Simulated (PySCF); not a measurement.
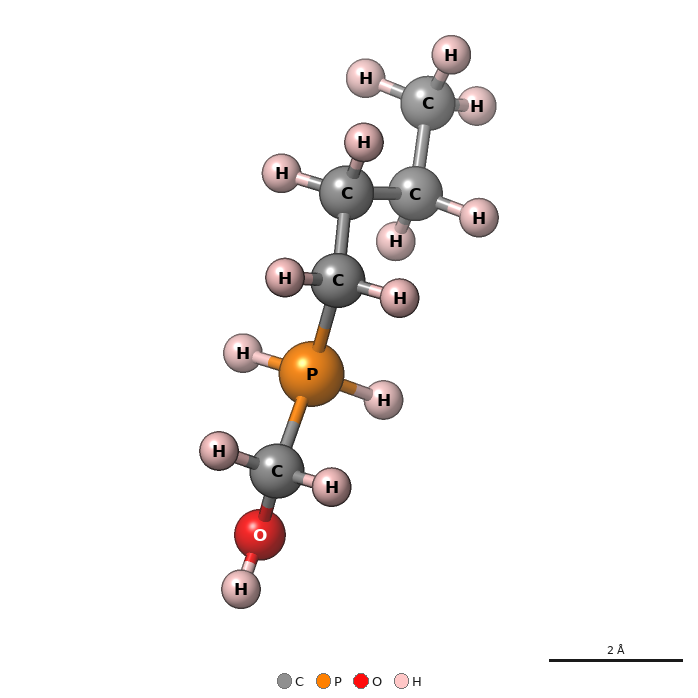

Distant atoms are faded towards the background colour. State: charge +1, singlet. The computed structure is the end point of a PBE0-D3(BJ)/def2-SVP optimisation. No frequency run is at hand to confirm it as a minimum. Masses are those of the most abundant isotopes; constants are for the rigid equilibrium geometry.

Classify the rotor and give the rotational constants (GHz).

Answer. An asymmetric top (C1): A = 6.56, B = 0.742, C = 0.694 GHz. Ray's parameter κ is −0.98, close to the prolate limit.

Run time: the PBE0-D3(BJ)/def2-SVP geometry optimisation behind this took 82 s of wall time on one thread of Intel Xeon Platinum 8488C. Shared host.
